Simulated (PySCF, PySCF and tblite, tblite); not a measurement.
# C₅H₄OS: conformers and averaged spectra

Which conformers does C₅H₄OS (`O=Cc1ccsc1`) populate, and what do their averaged NMR parameters look like?

Computed with tblite 0.8.0 (tight binding) and PySCF 2.14.0 (DFT, with response routines of our own); each step states its level. Atoms count from 0 throughout.

### Step 1. The starting structure

11 atoms, charge 0, multiplicity 1; geometry from: MMFF94s geometry.

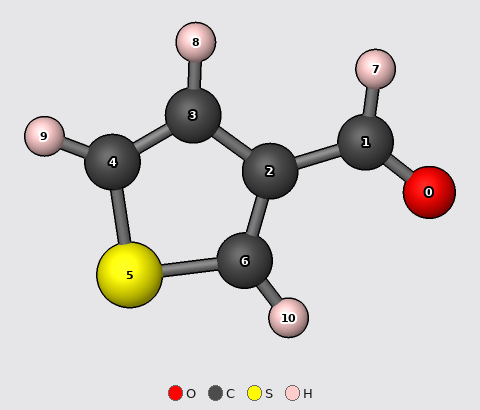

The starting geometry (oxygen red, carbon dark grey, sulfur yellow, hydrogen pink), atoms numbered.

### Step 2. GFN2-xTB relaxation, conformer 1

Job settings and geometry (Å):

```
{"job": {"xc": "GFN2-xTB", "basis": "xTB", "kind": "relax"}, "charge": 0, "multiplicity": 1}
O     -2.781900     0.092300    -0.332200
C     -1.793900    -0.565200    -0.095900
C     -0.428700    -0.034900    -0.081300
C      0.758800    -0.760500     0.186600
C      1.889500     0.013800     0.127500
S      1.518200     1.634100    -0.288000
C     -0.149700     1.295300    -0.365400
H     -1.862800    -1.639000     0.157100
H      0.798000    -1.826300     0.441400
H      2.913300    -0.284200     0.287900
H     -0.855500     2.077400    -0.608800
```

Run with:

```sh
> OMP_NUM_THREADS=1 python ens_run.py task.json out
```

The driver reads the study from task.json and runs its stages one after another.

The log of the run:

```text
step      E/eV     max force
  0    -544.49616    0.917
  1    -544.51827    0.435
  2    -544.52246    0.314
  3    -544.52502    0.192
  4    -544.52662    0.100
  5    -544.52754    0.099
  6    -544.52821    0.092
  7    -544.52903    0.084
  8    -544.52954    0.064
  9    -544.52992    0.060
 10    -544.53028    0.053
 11    -544.53058    0.042
 12    -544.53075    0.041
 13    -544.53088    0.042
 14    -544.53108    0.056
 15    -544.53140    0.066
 16    -544.53173    0.051
 17    -544.53191    0.031
 18    -544.53191    0.031
 19    -544.53194    0.019
 20    -544.53197    0.015
 21    -544.53197    0.014
 22    -544.53198    0.006
 23    -544.53198    0.004
 24    -544.53198    0.004
 25    -544.53198    0.002
```

The energy fell by 0.036 eV, and the atoms moved 0.03 Å (root mean square).

GFN2-xTB relaxation, conformer 2:

Job settings and geometry (Å):

```
{"job": {"xc": "GFN2-xTB", "basis": "xTB", "kind": "relax"}, "charge": 0, "multiplicity": 1}
O     -2.246100    -1.468400    -0.193100
C     -1.855000    -0.314300    -0.039700
C     -0.431500     0.032700     0.011200
C      0.655700    -0.867500    -0.143500
C      1.879100    -0.250100    -0.048600
S      1.715900     1.434800     0.187000
C      0.012600     1.332300     0.187100
H     -2.553200     0.521300     0.102300
H      0.546900    -1.945800    -0.287400
H      2.856600    -0.699900    -0.126400
H     -0.575600     2.227500     0.325300
```

The log of the run:

```text
step      E/eV     max force
  0    -544.45542    1.909
  1    -544.48220    2.012
  2    -544.50853    0.289
  3    -544.51195    0.196
  4    -544.51508    0.127
  5    -544.51634    0.111
  6    -544.51707    0.079
  7    -544.51777    0.066
  8    -544.51816    0.051
  9    -544.51834    0.037
 10    -544.51834    0.037
 11    -544.51841    0.028
 12    -544.51852    0.031
 13    -544.51854    0.027
 14    -544.51856    0.021
 15    -544.51859    0.011
 16    -544.51860    0.011
 17    -544.51861    0.009
 18    -544.51862    0.007
 19    -544.51863    0.006
 20    -544.51863    0.007
 21    -544.51863    0.007
 22    -544.51864    0.007
 23    -544.51864    0.007
 24    -544.51864    0.005
 25    -544.51865    0.004
 26    -544.51865    0.005
 27    -544.51865    0.004
```

Gain 0.063 eV; displacement 0.02 Å root mean square.

### Step 3. Shieldings, conformer 1: CAM-B3LYP/pcSseg-1 in chloroform

Job settings and geometry (Å):

```
{"job": {"xc": "CAM-B3LYP", "basis": "pcSseg-1", "solvent": "chloroform", "kind": "nmr", "pop": true}, "charge": 0, "multiplicity": 1}
O     -2.785668     0.051135    -0.325537
C     -1.774678    -0.561394    -0.088644
C     -0.427629    -0.007672    -0.090155
C      0.751353    -0.755871     0.192193
C      1.872142    -0.002215     0.123868
S      1.526884     1.638375    -0.285571
C     -0.141601     1.306275    -0.365804
H     -1.804096    -1.641334     0.158518
H      0.744104    -1.803784     0.432336
H      2.888862    -0.299267     0.287050
H     -0.844247     2.078423    -0.609447
```

The log of the run:

```text
coarse grid: 10624 points
cycle   1  E = -665.9735615275  dE =  1.591e+00  |g| = 7.966e-01  |ddm| = 3.381e+00
cycle   2  E = -665.8018133064  dE =  1.717e-01  |g| = 1.293e+00  |ddm| = 2.234e+00
cycle   3  E = -666.1016629898  dE = -2.998e-01  |g| = 6.624e-02  |ddm| = 1.521e+00
cycle   4  E = -666.1023018954  dE = -6.389e-04  |g| = 5.233e-02  |ddm| = 1.042e-01
cycle   5  E = -666.1029976112  dE = -6.957e-04  |g| = 8.927e-03  |ddm| = 5.738e-02
cycle   6  E = -666.1030222619  dE = -2.465e-05  |g| = 2.818e-03  |ddm| = 1.636e-02
cycle   7  E = -666.1030250069  dE = -2.745e-06  |g| = 1.496e-03  |ddm| = 5.767e-03
final grid: 100488 points
cycle   8  E = -666.1705126808  dE = -2.051e-05  |g| = 4.111e-03  |ddm| = 1.866e-02
cycle   9  E = -666.1705109471  dE =  1.734e-06  |g| = 5.304e-03  |ddm| = 7.373e-03
cycle  10  E = -666.1705166212  dE = -5.674e-06  |g| = 7.022e-04  |ddm| = 4.769e-03
cycle  11  E = -666.1705167075  dE = -8.633e-08  |g| = 2.079e-04  |ddm| = 6.165e-04
cycle  12  E = -666.1705167179  dE = -1.039e-08  |g| = 5.947e-05  |ddm| = 3.048e-04
cycle  13  E = -666.1705167191  dE = -1.218e-09  |g| = 1.908e-05  |ddm| = 1.069e-04
cycle  14  E = -666.1705167193  dE = -1.553e-10  |g| = 9.038e-06  |ddm| = 4.144e-05
converged SCF energy = -666.1705167193

GIAO shielding tensors (ppm)
atom      isotropic    diamagn.    paramagn.     s11        s22        s33       span
  0 O     -284.213     400.187    -684.400   -861.258   -372.225    380.844   1242.102
  1 C      -11.381     241.990    -253.371    -96.598    -29.975     92.429    189.028
  2 C       35.975     261.874    -225.898    -42.010     25.495    124.441    166.451
  3 C       47.204     250.119    -202.915    -41.217     29.078    153.752    194.969
  4 C       44.449     259.510    -215.062    -48.199     39.201    142.344    190.542
  5 S      237.753    1056.390    -818.638     72.950    256.410    383.898    310.948
  6 C       35.564     255.102    -219.537    -61.349     14.511    153.531    214.880
  7 H       21.622      27.707      -6.085     18.090     22.294     24.483      6.393
  8 H       24.073      31.566      -7.493     21.645     23.809     26.765      5.120
  9 H       24.288      30.290      -6.002     21.377     24.496     26.993      5.616
 10 H       23.271      31.513      -8.242     20.143     23.000     26.669      6.526
```

It took 15 s on 1 thread of Arm Neoverse V2, shared host; peak memory 0.83 GiB.

Key values: HOMO -8.53 eV, LUMO -0.63 eV; dipole 3.91 D.

### Step 4. Shieldings, conformer 2: CAM-B3LYP/pcSseg-1 in chloroform

Job settings and geometry (Å):

```
{"job": {"xc": "CAM-B3LYP", "basis": "pcSseg-1", "solvent": "chloroform", "kind": "nmr", "pop": false}, "charge": 0, "multiplicity": 1}
O     -2.239883    -1.461013    -0.195027
C     -1.829324    -0.339335    -0.035276
C     -0.425191     0.045107     0.007888
C      0.659907    -0.868772    -0.133801
C      1.863669    -0.260244    -0.056289
S      1.715446     1.442237     0.190947
C      0.013719     1.331894     0.189844
H     -2.524361     0.514559     0.096034
H      0.510857    -1.922007    -0.284696
H      2.840699    -0.694920    -0.127702
H     -0.580113     2.215165     0.322114
```

The log of the run:

```text
coarse grid: 10624 points
cycle   1  E = -665.9737471570  dE =  1.589e+00  |g| = 7.975e-01  |ddm| = 3.372e+00
cycle   2  E = -665.7937018102  dE =  1.800e-01  |g| = 1.306e+00  |ddm| = 2.264e+00
cycle   3  E = -666.1029235940  dE = -3.092e-01  |g| = 6.138e-02  |ddm| = 1.566e+00
cycle   4  E = -666.1034875119  dE = -5.639e-04  |g| = 4.990e-02  |ddm| = 9.953e-02
cycle   5  E = -666.1041153397  dE = -6.278e-04  |g| = 9.573e-03  |ddm| = 5.475e-02
cycle   6  E = -666.1041428602  dE = -2.752e-05  |g| = 2.930e-03  |ddm| = 1.743e-02
cycle   7  E = -666.1041457577  dE = -2.898e-06  |g| = 1.539e-03  |ddm| = 5.747e-03
final grid: 100488 points
cycle   8  E = -666.1718147001  dE = -1.947e-05  |g| = 4.284e-03  |ddm| = 1.926e-02
cycle   9  E = -666.1718128364  dE =  1.864e-06  |g| = 5.535e-03  |ddm| = 8.241e-03
cycle  10  E = -666.1718190451  dE = -6.209e-06  |g| = 7.206e-04  |ddm| = 5.041e-03
cycle  11  E = -666.1718191396  dE = -9.442e-08  |g| = 2.135e-04  |ddm| = 6.380e-04
cycle  12  E = -666.1718191512  dE = -1.168e-08  |g| = 6.159e-05  |ddm| = 3.193e-04
cycle  13  E = -666.1718191528  dE = -1.518e-09  |g| = 2.227e-05  |ddm| = 1.216e-04
cycle  14  E = -666.1718191530  dE = -2.074e-10  |g| = 1.009e-05  |ddm| = 4.842e-05
converged SCF energy = -666.1718191530

GIAO shielding tensors (ppm)
atom      isotropic    diamagn.    paramagn.     s11        s22        s33       span
  0 O     -280.826     401.423    -682.249   -853.502   -364.399    375.421   1228.923
  1 C      -11.303     241.232    -252.535    -97.309    -28.841     92.242    189.551
  2 C       33.874     262.000    -228.127    -27.583      5.347    123.857    151.440
  3 C       51.996     249.250    -197.254    -42.002     37.143    160.847    202.849
  4 C       44.506     259.736    -215.230    -47.835     40.181    141.171    189.006
  5 S      240.446    1056.399    -815.953     91.775    254.172    375.390    283.615
  6 C       28.470     256.055    -227.585    -66.213      3.120    148.505    214.718
  7 H       21.668      27.402      -5.734     18.174     21.902     24.929      6.755
  8 H       23.869      31.844      -7.975     20.128     24.023     27.455      7.327
  9 H       24.294      30.305      -6.011     21.164     24.671     27.047      5.883
 10 H       23.601      31.367      -7.766     21.647     23.161     25.995      4.348
```

It took 14 s on 1 thread of Arm Neoverse V2, shared host; peak memory 0.85 GiB.

Key values: HOMO -8.62 eV, LUMO -0.49 eV; dipole 3.78 D.

### Step 5. Excited states, conformer 1: CAM-B3LYP/def2-SVPD in chloroform

Job settings and geometry (Å):

```
{"job": {"xc": "CAM-B3LYP", "basis": "def2-SVPD", "nstates": 6, "ntriplets": 0, "solvent": "chloroform", "kind": "uv"}, "charge": 0, "multiplicity": 1}
O     -2.785668     0.051135    -0.325537
C     -1.774678    -0.561394    -0.088644
C     -0.427629    -0.007672    -0.090155
C      0.751353    -0.755871     0.192193
C      1.872142    -0.002215     0.123868
S      1.526884     1.638375    -0.285571
C     -0.141601     1.306275    -0.365804
H     -1.804096    -1.641334     0.158518
H      0.744104    -1.803784     0.432336
H      2.888862    -0.299267     0.287050
H     -0.844247     2.078423    -0.609447
```

The log of the run:

```text
coarse grid: 10624 points
cycle   1  E = -665.6888814211  dE =  1.537e+00  |g| = 7.571e-01  |ddm| = 7.013e+00
cycle   2  E = -665.5123953455  dE =  1.765e-01  |g| = 1.264e+00  |ddm| = 3.076e+00
cycle   3  E = -665.8126079351  dE = -3.002e-01  |g| = 6.265e-02  |ddm| = 1.985e+00
cycle   4  E = -665.8131870682  dE = -5.791e-04  |g| = 5.034e-02  |ddm| = 2.394e-01
cycle   5  E = -665.8138504022  dE = -6.633e-04  |g| = 8.232e-03  |ddm| = 1.087e-01
cycle   6  E = -665.8138739115  dE = -2.351e-05  |g| = 2.826e-03  |ddm| = 2.889e-02
cycle   7  E = -665.8138770105  dE = -3.099e-06  |g| = 1.417e-03  |ddm| = 9.996e-03
final grid: 100488 points
cycle   8  E = -665.9086351496  dE = -2.542e-05  |g| = 3.553e-03  |ddm| = 1.235e-01
cycle   9  E = -665.9086338601  dE =  1.289e-06  |g| = 4.584e-03  |ddm| = 1.566e-02
cycle  10  E = -665.9086384124  dE = -4.552e-06  |g| = 5.776e-04  |ddm| = 8.152e-03
cycle  11  E = -665.9086384768  dE = -6.446e-08  |g| = 2.265e-04  |ddm| = 1.211e-03
cycle  12  E = -665.9086384907  dE = -1.393e-08  |g| = 4.545e-05  |ddm| = 6.070e-04
cycle  13  E = -665.9086384917  dE = -9.852e-10  |g| = 2.072e-05  |ddm| = 1.524e-04
converged SCF energy = -665.9086384917

Static polarisability (au): isotropic 99.291, principal 59.203 102.581 136.088

Singlet excitations
state   eV       nm        f      main configurations
  1   4.0057    309.5   0.00048   H-2->L 0.89
  2   4.8833    253.9   0.06735   H->L 0.96
  3   5.2277    237.2   0.29949   H-1->L 0.93
  4   6.4530    192.1   0.39720   H->L+1 0.88
  5   6.5515    189.2   0.00353   H->L+2 0.77
  6   6.6713    185.8   0.00012   H-1->L+2 0.72, H->L+2 0.09, H-1->L+9 0.09
```

Wall time 20 s (1 thread of Arm Neoverse V2, shared host); peak memory 0.84 GiB.

This run: HOMO -8.56 eV, LUMO -0.79 eV; dipole 4.18 D; S1 4.01 eV.

### Step 6. Excited states, conformer 2: CAM-B3LYP/def2-SVPD in chloroform

Job settings and geometry (Å):

```
{"job": {"xc": "CAM-B3LYP", "basis": "def2-SVPD", "nstates": 6, "ntriplets": 0, "solvent": "chloroform", "kind": "uv"}, "charge": 0, "multiplicity": 1}
O     -2.239883    -1.461013    -0.195027
C     -1.829324    -0.339335    -0.035276
C     -0.425191     0.045107     0.007888
C      0.659907    -0.868772    -0.133801
C      1.863669    -0.260244    -0.056289
S      1.715446     1.442237     0.190947
C      0.013719     1.331894     0.189844
H     -2.524361     0.514559     0.096034
H      0.510857    -1.922007    -0.284696
H      2.840699    -0.694920    -0.127702
H     -0.580113     2.215165     0.322114
```

The log of the run:

```text
coarse grid: 10624 points
cycle   1  E = -665.6889926225  dE =  1.534e+00  |g| = 7.583e-01  |ddm| = 6.999e+00
cycle   2  E = -665.5048297256  dE =  1.842e-01  |g| = 1.276e+00  |ddm| = 3.107e+00
cycle   3  E = -665.8137937752  dE = -3.090e-01  |g| = 5.849e-02  |ddm| = 2.049e+00
cycle   4  E = -665.8143144998  dE = -5.207e-04  |g| = 4.825e-02  |ddm| = 2.488e-01
cycle   5  E = -665.8149172810  dE = -6.028e-04  |g| = 8.854e-03  |ddm| = 1.050e-01
cycle   6  E = -665.8149432950  dE = -2.601e-05  |g| = 2.989e-03  |ddm| = 3.291e-02
cycle   7  E = -665.8149466372  dE = -3.342e-06  |g| = 1.438e-03  |ddm| = 1.028e-02
final grid: 100488 points
cycle   8  E = -665.9099501411  dE = -2.422e-05  |g| = 3.657e-03  |ddm| = 9.233e-02
cycle   9  E = -665.9099488043  dE =  1.337e-06  |g| = 4.720e-03  |ddm| = 1.633e-02
cycle  10  E = -665.9099536388  dE = -4.834e-06  |g| = 5.833e-04  |ddm| = 8.284e-03
cycle  11  E = -665.9099537074  dE = -6.860e-08  |g| = 2.321e-04  |ddm| = 1.053e-03
cycle  12  E = -665.9099537227  dE = -1.531e-08  |g| = 4.835e-05  |ddm| = 7.010e-04
cycle  13  E = -665.9099537239  dE = -1.197e-09  |g| = 2.464e-05  |ddm| = 1.904e-04
cycle  14  E = -665.9099537241  dE = -2.635e-10  |g| = 9.679e-06  |ddm| = 8.854e-05
converged SCF energy = -665.9099537241

Static polarisability (au): isotropic 100.124, principal 59.366 99.278 141.727

Singlet excitations
state   eV       nm        f      main configurations
  1   4.1243    300.6   0.00052   H-2->L 0.88
  2   5.1278    241.8   0.03662   H->L 0.80, H-1->L 0.15
  3   5.3621    231.2   0.39288   H-1->L 0.79, H->L 0.14
  4   6.2906    197.1   0.28412   H->L+1 0.80, H-1->L+1 0.13
  5   6.5654    188.8   0.00179   H-1->L+2 0.53, H->L+2 0.25
  6   6.6346    186.9   0.24306   H-1->L+1 0.79, H->L+1 0.13
```

Run time: 20 s. Hardware: 1 thread of Arm Neoverse V2, shared host; peak memory 0.84 GiB.

In short: HOMO -8.65 eV, LUMO -0.62 eV; dipole 4.01 D; S1 4.12 eV.

### Step 7. Averages: properties at CAM-B3LYP/pcSseg-1 in chloroform

Job settings and geometry (Å):

```
{"job": {"study": "conf", "smiles": "O=Cc1ccsc1", "search": {"seed": 6807, "n_embed": 60, "ff_keep": 14, "window": 3.0, "nmax": 7, "temps": [220, 260, 298.15, 340, 380], "t_ref": 298.15, "order": 0.002}, "level": {"nmr": {"xc": "CAM-B3LYP", "basis": "pcSseg-1", "solvent": "chloroform"}, "uv": {"xc": "CAM-B3LYP", "basis": "def2-SVPD", "nstates": 6, "ntriplets": 0, "solvent": "chloroform"}}, "kind": "conf"}, "charge": 0, "multiplicity": 1}
O     -2.239883    -1.461013    -0.195027
C     -1.829324    -0.339335    -0.035276
C     -0.425191     0.045107     0.007888
C      0.659907    -0.868772    -0.133801
C      1.863669    -0.260244    -0.056289
S      1.715446     1.442237     0.190947
C      0.013719     1.331894     0.189844
H     -2.524361     0.514559     0.096034
H      0.510857    -1.922007    -0.284696
H      2.840699    -0.694920    -0.127702
H     -0.580113     2.215165     0.322114
```

The log of the run:

```text
conformer  sym    E(xTB)   E(DFT)   G(298.15 K)  weight  dipole/D
    1     Cs      0.000    0.817    0.804   0.2047    3.914
    2     Cs      0.307    0.000    0.000   0.7953    3.779

mean shielding (ppm) by class
class atoms           220 K      260 K   298.15 K      340 K      380 K
  0 O  0           -281.279    -281.41    -281.52   -281.623   -281.707
  1 C  1            -11.313    -11.316    -11.319    -11.321    -11.323
  2 C  2             34.155     34.236     34.304     34.368      34.42
  3 C  3             51.355      51.17     51.015     50.869      50.75
  4 C  4             44.498     44.496     44.494     44.492     44.491
  5 S  5            240.086    239.982    239.895    239.813    239.746
  6 C  6             29.419     29.694     29.923     30.139     30.315
  7 H  7             21.662      21.66     21.659     21.657     21.656
  8 H  8             23.896     23.904     23.911     23.917     23.922
  9 H  9             24.293     24.293     24.293     24.293     24.292
 10 H  10            23.557     23.544     23.533     23.523     23.515
```

The search (ETKDG and KDG, MMFF94s, GFN2-xTB) embedded 60 structures, kept 2 distinct ones after the force field and 2 after xTB; 2 were carried on (window 3.0 kcal/mol at the search's own energies). Energies: CAM-B3LYP/pcSseg-1 in chloroform with D3(BJ).

Conformer by conformer (298 K):

```csv
no.,group,mirror pair,ΔE xTB,ΔE DFT,ΔG,weight (%),μ (D),O0–C1–C2–C3 (°),"A, B, C (GHz)"
1,Cs,no,0.00,0.82,0.80,20.5,3.91,-180,"6.09, 1.55, 1.24"
2,Cs,no,0.31,0.00,0.00,79.5,3.78,0,"6.93, 1.48, 1.22"
```

Energies in kcal/mol. ΔG holds xTB vibrations and rotation, symmetry numbers and mirror pairs.

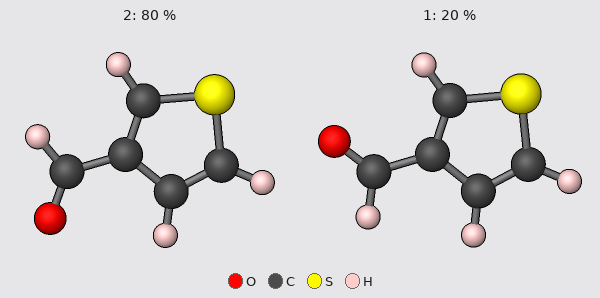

The conformers with their weights.

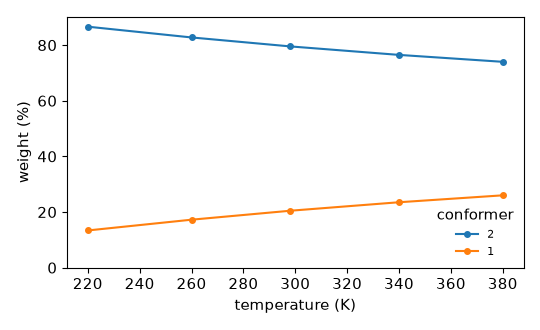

Weights against temperature.

Other ways of weighting, at the same temperature:

```csv
scheme,2,1,mean μ (D)
DFT free energy,80,20,3.81
"DFT energy, symmetry counted",80,20,3.81
DFT energy alone,80,20,3.81
"xTB energy, symmetry counted",37,63,3.86
xTB free energy,37,63,3.86
lowest conformer only,100,0,3.78
equal weights,50,50,3.85
```

Shifts against references run at the same level (¹³C TMS 185.7, ¹H TMS 31.76 ppm of shielding), by class of atoms, at 298 K:

```csv
atoms,environment,no. 2,no. 1,average
C1,aldehyde carbonyl carbon,197.0,197.1,197.1
C6,aromatic CH next to the ring sulfur,157.3,150.2,155.8
C2,substituted aromatic carbon,151.9,149.8,151.4
C4,aromatic CH next to the ring sulfur,141.2,141.3,141.2
C3,aromatic CH,133.7,138.5,134.7
H7,hydrogen on an aldehyde carbonyl carbon,10.09,10.14,10.10
H10,hydrogen on an aromatic CH next to the ring sulfur,8.16,8.49,8.23
H8,hydrogen on an aromatic CH,7.89,7.69,7.85
H9,hydrogen on an aromatic CH next to the ring sulfur,7.47,7.47,7.47
O0,aldehyde oxygen,-280.8 (σ),-284.2 (σ),-281.5 (σ)
S5,aromatic ring sulfur,240 (σ),238 (σ),240 (σ)
```

Effective distances for nuclear Overhauser effects, ⟨r⁻⁶⟩^(−1/6) over all pairs of two classes (Å): H8···H9 2.63; H7···H10 2.68; H7···H8 3.20.

Lowest and brightest singlet by conformer (CAM-B3LYP/def2-SVPD in chloroform): no. 2 4.12 and 5.36 eV; no. 1 4.01 and 6.45 eV.

### Step 8. Shieldings, conformer 1: PBE0/3-21G

Job settings and geometry (Å):

```
{"job": {"xc": "PBE0", "basis": "3-21G", "kind": "nmr", "pop": false}, "charge": 0, "multiplicity": 1}
O     -2.785668     0.051135    -0.325537
C     -1.774678    -0.561394    -0.088644
C     -0.427629    -0.007672    -0.090155
C      0.751353    -0.755871     0.192193
C      1.872142    -0.002215     0.123868
S      1.526884     1.638375    -0.285571
C     -0.141601     1.306275    -0.365804
H     -1.804096    -1.641334     0.158518
H      0.744104    -1.803784     0.432336
H      2.888862    -0.299267     0.287050
H     -0.844247     2.078423    -0.609447
```

The log of the run:

```text
coarse grid: 10624 points
cycle   1  E = -662.2590859248  dE =  1.147e+00  |g| = 7.400e-01  |ddm| = 3.989e+00
cycle   2  E = -661.8458434850  dE =  4.132e-01  |g| = 1.601e+00  |ddm| = 3.126e+00
cycle   3  E = -662.3784326224  dE = -5.326e-01  |g| = 9.727e-02  |ddm| = 2.363e+00
cycle   4  E = -662.3787659107  dE = -3.333e-04  |g| = 9.282e-02  |ddm| = 2.609e-01
cycle   5  E = -662.3811107305  dE = -2.345e-03  |g| = 1.396e-02  |ddm| = 1.376e-01
cycle   6  E = -662.3811560342  dE = -4.530e-05  |g| = 4.779e-03  |ddm| = 2.084e-02
cycle   7  E = -662.3811608992  dE = -4.865e-06  |g| = 1.608e-03  |ddm| = 7.420e-03
final grid: 100488 points
cycle   8  E = -662.4085128170  dE = -8.223e-06  |g| = 1.139e-02  |ddm| = 2.626e-02
cycle   9  E = -662.4084469932  dE =  6.582e-05  |g| = 2.070e-02  |ddm| = 3.957e-02
cycle  10  E = -662.4085426849  dE = -9.569e-05  |g| = 2.696e-03  |ddm| = 2.728e-02
cycle  11  E = -662.4085442767  dE = -1.592e-06  |g| = 1.355e-04  |ddm| = 3.165e-03
cycle  12  E = -662.4085442809  dE = -4.160e-09  |g| = 8.336e-05  |ddm| = 3.274e-04
cycle  13  E = -662.4085442825  dE = -1.598e-09  |g| = 4.020e-05  |ddm| = 1.409e-04
cycle  14  E = -662.4085442829  dE = -4.216e-10  |g| = 7.814e-06  |ddm| = 5.428e-05
converged SCF energy = -662.4085442829

GIAO shielding tensors (ppm)
atom      isotropic    diamagn.    paramagn.     s11        s22        s33       span
  0 O     -275.255     397.398    -672.653   -883.503   -335.065    392.805   1276.307
  1 C       44.996     240.935    -195.938    -34.604     42.911    126.683    161.287
  2 C       84.212     251.136    -166.925     25.990     76.429    150.216    124.227
  3 C       95.612     251.607    -155.994     28.452     81.415    176.970    148.518
  4 C       91.137     266.158    -175.022     20.377     85.681    167.352    146.975
  5 S      387.219    1053.293    -666.074    288.497    393.468    479.694    191.197
  6 C       85.681     263.162    -177.481     10.844     71.081    175.118    164.273
  7 H       22.250      26.634      -4.384     19.044     21.234     26.472      7.428
  8 H       26.003      30.447      -4.444     23.706     25.480     28.822      5.116
  9 H       26.156      31.831      -5.676     23.185     25.862     29.420      6.234
 10 H       25.025      31.928      -6.904     21.619     25.368     28.087      6.467
```

It took 3.8 s on 1 thread of Arm Neoverse V2, shared host; peak memory 0.46 GiB.

This run: HOMO -7.19 eV, LUMO -1.41 eV; dipole 2.86 D.

The input is unsound on purpose (minimal or split-valence basis without polarisation functions), so these values are not to be used.

(Part 1 of 2 ends here.)
